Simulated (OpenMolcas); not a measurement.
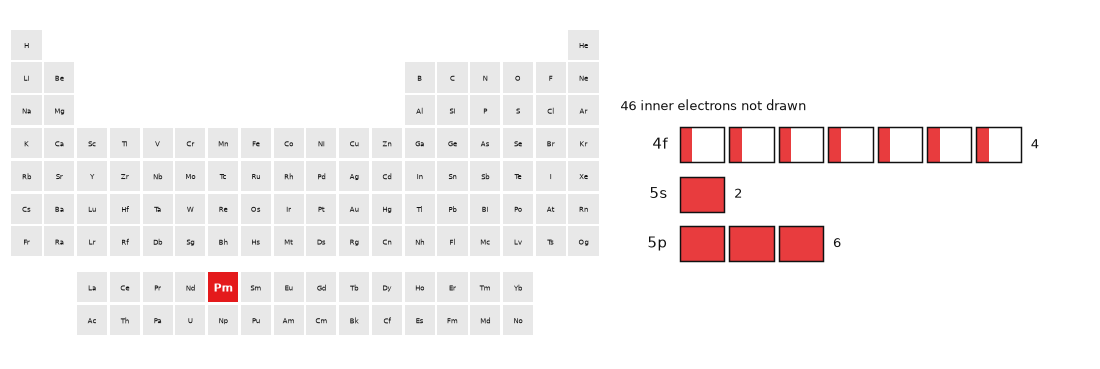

Left, the place of promethium in the periodic table; right, the outer shells of the leading configuration of the lowest level: a box for each of the 2l + 1 orbitals, shaded by the share of the shell that is filled, with the electron count at the right.

# Pm³⁺ complex: multiconfigurational calculation (part 1 of 2)

- system: Pm³⁺ with 8 ligands (Cl; cube, 2.85 Å), neutralised by 8 outer point charges of +0.62 e, whose field is part of the energies.
- method: state-averaged CASSCF, active space 4 electrons in the shell 4f, basis ANO-RCC-VDZP on the metal and ANO-RCC-VDZP on the ligands, DKH2 scalar Hamiltonian, spin-orbit coupling by RASSI with atomic mean-field integrals (OpenMolcas)

### Input file
```
&GATEWAY
Coord
9

Pm 0.0 0.0 0.0
Cl 1.645448 1.645448 1.645448
Cl 1.645448 1.645448 -1.645448
Cl 1.645448 -1.645448 1.645448
Cl 1.645448 -1.645448 -1.645448
Cl -1.645448 1.645448 1.645448
Cl -1.645448 1.645448 -1.645448
Cl -1.645448 -1.645448 1.645448
Cl -1.645448 -1.645448 -1.645448
Basis=Pm.ANO-RCC-VDZP,Cl.ANO-RCC-VDZP
Group=XYZ
NoMove
AngMom=0.0 0.0 0.0
AMFI
RICD
XField
4 Angstrom 0
3.492969 3.492969 3.492969 0.625000
3.492969 3.492969 -3.492969 0.625000
3.492969 -3.492969 3.492969 0.625000
3.492969 -3.492969 -3.492969 0.625000
&SEWARD
&RASSCF
FileOrb=start.orb
Symmetry=1
Spin=5
nActEl=4 0 0
Inactive=51 48
Ras2=0 7
CIRoot=35 35 1
SDav=35
CIMx=300
Iter=150 100
PrWF=0.3
OrbListing=Nothing
MaxOrb=0
LevShft=1.0
>>> COPY $Project.JobIph JOB001
&RASSCF
FileOrb=start.orb
Symmetry=1
Spin=3
nActEl=4 0 0
Inactive=51 48
Ras2=0 7
CIRoot=162 162 1
SDav=210
CIMx=300
Iter=150 100
PrWF=0.3
OrbListing=Nothing
MaxOrb=0
CIOnly
LevShft=1.0
>>> COPY $Project.JobIph JOB002
&RASSCF
FileOrb=start.orb
Symmetry=1
Spin=1
nActEl=4 0 0
Inactive=51 48
Ras2=0 7
CIRoot=162 162 1
SDav=196
CIMx=300
Iter=150 100
PrWF=0.3
OrbListing=Nothing
MaxOrb=0
CIOnly
LevShft=1.0
>>> COPY $Project.JobIph JOB003
&RASSI
NrOfJobIphs=3 33 106 31
1 2 3 4 5 6 7 8 9 10 11 12 13 14 15 16 17 18 19 20 21 22 23 24 25 26 27
28 29 30 31 32 33
1 2 3 4 5 6 7 8 9 10 11 12 13 14 15 16 17 18 19 20 21 22 23 24 25 26 27
28 29 30 31 32 33 34 35 36 37 38 39 40 41 42 43 44 45 46 47 48 49 50 51
52 53 54 55 56 57 58 59 60 61 62 63 64 65 66 67 68 69 70 71 72 73 74 75
76 77 78 79 80 81 82 83 84 85 86 87 88 89 90 91 92 93 94 95 96 97 98 99
100 101 102 103 104 105 106
1 2 3 4 5 6 7 8 9 10 11 12 13 14 15 16 17 18 19 20 21 22 23 24 25 26 27
28 29 30 31
IphNames
JOB001
JOB002
JOB003
EJob
SpinOrbit
DIPRint=1.0
SOCoupling=1000.0
Subsets=2
Property=9
'ANGMOM' 1 'ANGMOM' 2 'ANGMOM' 3 'MLTPL  1' 1 'MLTPL  1' 2 'MLTPL  1' 3
'AMFI' 1 'AMFI' 2 'AMFI' 3
SOProperty=3
'ANGMOM' 1 'ANGMOM' 2 'ANGMOM' 3
```

The file start.orb holds starting orbitals from an earlier step. A driver script formed the levels outside the program, from RASSI's spin-orbit matrix and the active-space energies, averaged over the components of each term or state.

Launched with:
```bash
OMP_NUM_THREADS=1 MOLCAS_MEM=2457 MOLCAS_PROJECT=a pymolcas a.inp > a.log  # once for each step of the input, in one work folder
```

### The program's output (extracts)
```
--- SEWARD ---
Basis set label: PM.ANO-RCC...7S6P4D2F1G.

      Electronic valence basis set:
      ------------------
      Associated Effective Charge  61.000000 au
      Associated Actual Charge     61.000000 au
      Nuclear Model: Point charge

      Shell  nPrim  nBasis  Cartesian Spherical Contaminant
         s      25       7        X
         p      22       6        X
         d      15       4                 X
         f      11       2                 X
         g       4       1                 X
                  Relativistic Douglas-Kroll-Hess integrals:
                    - DKH order of Hamiltonian: 2
                    - DKH order of Properties : 0
                  Atomic mean-field integrals
--- RASSCF ---
Wave function specifications:
      -----------------------------

      Number of closed shell electrons         198
      Number of electrons in active shells       4
      Max number of holes in RAS1 space          0
      Max nr of electrons in RAS3 space          0
      Number of inactive orbitals               99
      Number of active orbitals                  7
      Number of secondary orbitals             106
      Spin quantum number                      2.0
      State symmetry                             1
Orbital specifications:
      -----------------------

      Symmetry species                           1   2
                                                ag  au
      Frozen orbitals                            0   0
      Inactive orbitals                         51  48
      Active orbitals                            0   7
      RAS1 orbitals                              0   0
      RAS2 orbitals                              0   7
      RAS3 orbitals                              0   0
      Secondary orbitals                        57  49
      Deleted orbitals                           0   0
      Number of basis functions                108 104
      Number of CSFs                            35
      Number of root(s) required                35
      Iter CI   SX   CI       RASSCF       Energy    max ROT     max BLB   max BLB  Level Ln srch  Step   QN
          iter iter root      energy       change     param      element    value   shift minimum  type update
 Nr of preliminary CI iterations:   1
      Total energies have been shifted. Add               -13000.00 au
        1   1   10    0  -700.86143352    0.00E+00  -6.10E-02   10  66 2 -2.57E-01*  0.96   0.00    SX    NO
        2   1   11    0  -701.35125074   -4.90E-01* -1.97E-02   30  81 2 -6.80E-02*  0.69   0.00    SX    NO
        3   1   10    0  -701.46626011   -1.15E-01*  9.83E-03   42  52 1 -2.77E-02*  0.70   0.00    SX    NO
        4   1   10    0  -701.48829570   -2.20E-02*  5.13E-03   42  52 1 -1.49E-02*  0.73   0.00    SX    NO
        5   1    9    0  -701.49467212   -6.38E-03* -6.46E-03   42  52 1 -8.71E-03*  0.73   2.39    LS   YES
        6   1    9    0  -701.49792451   -3.25E-03* -2.60E-03   10  52 1  9.90E-03*  0.74   1.10    QN   YES
        7   1    9    0  -701.49852950   -6.05E-04*  1.12E-03   12  65 2 -2.81E-03*  0.75   1.33    QN   YES
        8   1    8    0  -701.49871469   -1.85E-04*  4.03E-04   15  69 2 -1.19E-03*  0.74   1.22    QN   YES
        9   1    7    0  -701.49873965   -2.50E-05*  1.95E-04   10  52 1 -4.27E-04*  0.74   1.41    QN   YES
       10   1    7    0  -701.49874540   -5.75E-06* -7.01E-05   12  65 2  2.42E-04*  0.74   1.26    QN   YES
       11   1    6    0  -701.49874628   -8.83E-07*  3.26E-05   42  96 2  1.13E-04*  0.74   1.35    QN   YES
       12   1    6    0  -701.49874645   -1.69E-07*  9.17E-06   15  69 2  3.28E-05   0.74   1.22    QN   YES
       13   1    5    0  -701.49874647   -1.93E-08* -3.25E-06   12  65 2 -1.30E-05   0.74   1.12    QN   YES
       14   1    4    0  -701.49874647   -1.84E-09  -1.45E-06   42  96 2 -3.83E-06   0.74   1.23    QN   YES
      Convergence after 14 iterations
       15   1    4    0  -701.49874647   -3.18E-10  -1.45E-06   15  69 2 -1.47E-06   0.74   1.23    QN   YES
      Natural orbitals and occupation numbers for root  1
      sym 2:   0.978913   0.101183   0.907988   0.207237   0.803543   0.760335   0.240800
      Natural orbitals and occupation numbers for root  2
      sym 2:   0.963940   0.103470   0.238458   0.905068   0.211703   0.761543   0.815818
      Natural orbitals and occupation numbers for root  3
      sym 2:   0.794893   0.250602   0.095337   0.206021   0.910822   0.750301   0.992024
::    RASSCF root number  1 Total energy: -13701.56852097
::    RASSCF root number  2 Total energy: -13701.56852097
::    RASSCF root number  3 Total energy: -13701.56852097
::    RASSCF root number  4 Total energy: -13701.56809937
::    RASSCF root number  5 Total energy: -13701.56809937
::    RASSCF root number  6 Total energy: -13701.56683800
::    RASSCF root number  7 Total energy: -13701.56683800
::    RASSCF root number  8 Total energy: -13701.56683800
::    RASSCF root number  9 Total energy: -13701.56665313
::    RASSCF root number 10 Total energy: -13701.56649043
::    RASSCF root number 11 Total energy: -13701.56649043
::    RASSCF root number 12 Total energy: -13701.56649043
::    RASSCF root number 13 Total energy: -13701.56590989
::    RASSCF root number 14 Total energy: -13701.49896963
::    RASSCF root number 15 Total energy: -13701.49896963
::    RASSCF root number 16 Total energy: -13701.49896963
::    RASSCF root number 17 Total energy: -13701.49895498
::    RASSCF root number 18 Total energy: -13701.49895498
::    RASSCF root number 19 Total energy: -13701.49895498
::    RASSCF root number 20 Total energy: -13701.49877148
::    RASSCF root number 21 Total energy: -13701.49743243
::    RASSCF root number 22 Total energy: -13701.46065300
::    RASSCF root number 23 Total energy: -13701.46065300
::    RASSCF root number 24 Total energy: -13701.46065300
::    RASSCF root number 25 Total energy: -13701.45962552
::    RASSCF root number 26 Total energy: -13701.45909896
::    RASSCF root number 27 Total energy: -13701.45909896
::    RASSCF root number 28 Total energy: -13701.45909896
::    RASSCF root number 29 Total energy: -13701.45873091
::    RASSCF root number 30 Total energy: -13701.45873091
--- RASSCF ---
Wave function specifications:
      -----------------------------

      Number of closed shell electrons         198
      Number of electrons in active shells       4
      Max number of holes in RAS1 space          0
      Max nr of electrons in RAS3 space          0
      Number of inactive orbitals               99
      Number of active orbitals                  7
      Number of secondary orbitals             106
      Spin quantum number                      1.0
      State symmetry                             1
Orbital specifications:
      -----------------------

      Symmetry species                           1   2
                                                ag  au
      Frozen orbitals                            0   0
      Inactive orbitals                         51  48
      Active orbitals                            0   7
      RAS1 orbitals                              0   0
      RAS2 orbitals                              0   7
      RAS3 orbitals                              0   0
      Secondary orbitals                        57  49
      Deleted orbitals                           0   0
      Number of basis functions                108 104
      Number of CSFs                           210
      Number of root(s) required               162
      Iter CI   SX   CI       RASSCF       Energy    max ROT     max BLB   max BLB  Level Ln srch  Step   QN
          iter iter root      energy       change     param      element    value   shift minimum  type update
 Nr of preliminary CI iterations:   1
        1   1    0    0-13701.40555739    0.00E+00   0.00E+00   52  59 2 -7.90E-03*  0.00   0.00    SX    NO
      Natural orbitals and occupation numbers for root  1
      sym 2:   0.605178   0.499919   0.561515   0.561515   0.605178   0.605178   0.561515
      Natural orbitals and occupation numbers for root  2
      sym 2:   0.609296   0.537809   0.548696   0.543706   0.583680   0.571118   0.605695
      Natural orbitals and occupation numbers for root  3
      sym 2:   0.609487   0.537750   0.605580   0.542614   0.569270   0.584836   0.550463
::    RASSCF root number  1 Total energy: -13701.48570638
::    RASSCF root number  2 Total energy: -13701.48568816
::    RASSCF root number  3 Total energy: -13701.48568816
::    RASSCF root number  4 Total energy: -13701.48568816
::    RASSCF root number  5 Total energy: -13701.48568097
::    RASSCF root number  6 Total energy: -13701.48568097
::    RASSCF root number  7 Total energy: -13701.48568097
::    RASSCF root number  8 Total energy: -13701.48564753
::    RASSCF root number  9 Total energy: -13701.48564753
::    RASSCF root number 10 Total energy: -13701.48552099
::    RASSCF root number 11 Total energy: -13701.48552099
::    RASSCF root number 12 Total energy: -13701.48552099
::    RASSCF root number 13 Total energy: -13701.48540067
::    RASSCF root number 14 Total energy: -13701.48540067
::    RASSCF root number 15 Total energy: -13701.48540067
::    RASSCF root number 16 Total energy: -13701.46359685
::    RASSCF root number 17 Total energy: -13701.46359685
::    RASSCF root number 18 Total energy: -13701.46359685
::    RASSCF root number 19 Total energy: -13701.46280763
::    RASSCF root number 20 Total energy: -13701.46280763
::    RASSCF root number 21 Total energy: -13701.46280763
::    RASSCF root number 22 Total energy: -13701.46256849
::    RASSCF root number 23 Total energy: -13701.46256849
::    RASSCF root number 24 Total energy: -13701.46219925
::    RASSCF root number 25 Total energy: -13701.46219925
::    RASSCF root number 26 Total energy: -13701.46219925
::    RASSCF root number 27 Total energy: -13701.45544980
::    RASSCF root number 28 Total energy: -13701.45451832
::    RASSCF root number 29 Total energy: -13701.45451832
::    RASSCF root number 30 Total energy: -13701.45451832
--- RASSCF ---
Wave function specifications:
      -----------------------------

      Number of closed shell electrons         198
      Number of electrons in active shells       4
      Max number of holes in RAS1 space          0
      Max nr of electrons in RAS3 space          0
      Number of inactive orbitals               99
      Number of active orbitals                  7
      Number of secondary orbitals             106
      Spin quantum number                      0.0
      State symmetry                             1
Orbital specifications:
      -----------------------

      Symmetry species                           1   2
                                                ag  au
      Frozen orbitals                            0   0
      Inactive orbitals                         51  48
      Active orbitals                            0   7
      RAS1 orbitals                              0   0
      RAS2 orbitals                              0   7
      RAS3 orbitals                              0   0
      Secondary orbitals                        57  49
      Deleted orbitals                           0   0
      Number of basis functions                108 104
      Number of CSFs                           196
      Number of root(s) required               162
      Iter CI   SX   CI       RASSCF       Energy    max ROT     max BLB   max BLB  Level Ln srch  Step   QN
          iter iter root      energy       change     param      element    value   shift minimum  type update
 Nr of preliminary CI iterations:   1
        1   1    0    0-13701.33645600    0.00E+00   0.00E+00   52  59 2 -1.34E-02*  0.00   0.00    SX    NO
      Natural orbitals and occupation numbers for root  1
      sym 2:   0.820495   0.270298   0.479390   0.243606   0.601163   0.705421   0.879627
      Natural orbitals and occupation numbers for root  2
      sym 2:   0.783376   0.270298   0.403207   0.724023   0.639347   0.898094   0.281654
      Natural orbitals and occupation numbers for root  3
      sym 2:   0.844526   0.278017   0.573379   0.202798   0.573507   0.683204   0.844568
::    RASSCF root number  1 Total energy: -13701.43650629
::    RASSCF root number  2 Total energy: -13701.43650629
::    RASSCF root number  3 Total energy: -13701.43647108
::    RASSCF root number  4 Total energy: -13701.43647108
::    RASSCF root number  5 Total energy: -13701.43647108
::    RASSCF root number  6 Total energy: -13701.43578745
::    RASSCF root number  7 Total energy: -13701.43578745
::    RASSCF root number  8 Total energy: -13701.43578745
::    RASSCF root number  9 Total energy: -13701.43554218
::    RASSCF root number 10 Total energy: -13701.43533008
::    RASSCF root number 11 Total energy: -13701.43533008
::    RASSCF root number 12 Total energy: -13701.43533008
::    RASSCF root number 13 Total energy: -13701.43515025
::    RASSCF root number 14 Total energy: -13701.43515025
::    RASSCF root number 15 Total energy: -13701.43469908
::    RASSCF root number 16 Total energy: -13701.43469908
::    RASSCF root number 17 Total energy: -13701.43469908
::    RASSCF root number 18 Total energy: -13701.42079288
::    RASSCF root number 19 Total energy: -13701.42079288
::    RASSCF root number 20 Total energy: -13701.42079288
::    RASSCF root number 21 Total energy: -13701.42068545
::    RASSCF root number 22 Total energy: -13701.42068545
::    RASSCF root number 23 Total energy: -13701.40990369
::    RASSCF root number 24 Total energy: -13701.40981645
::    RASSCF root number 25 Total energy: -13701.40981645
::    RASSCF root number 26 Total energy: -13701.40981645
::    RASSCF root number 27 Total energy: -13701.40976563
::    RASSCF root number 28 Total energy: -13701.40976563
::    RASSCF root number 29 Total energy: -13701.40804582
::    RASSCF root number 30 Total energy: -13701.40804582
```

(Continued in part 2.) Outcome of the run: converged.

Timing: the OpenMolcas run behind this (9 atoms in its input) needed 4 min on one thread of Arm Neoverse N1. The host was shared with other jobs.
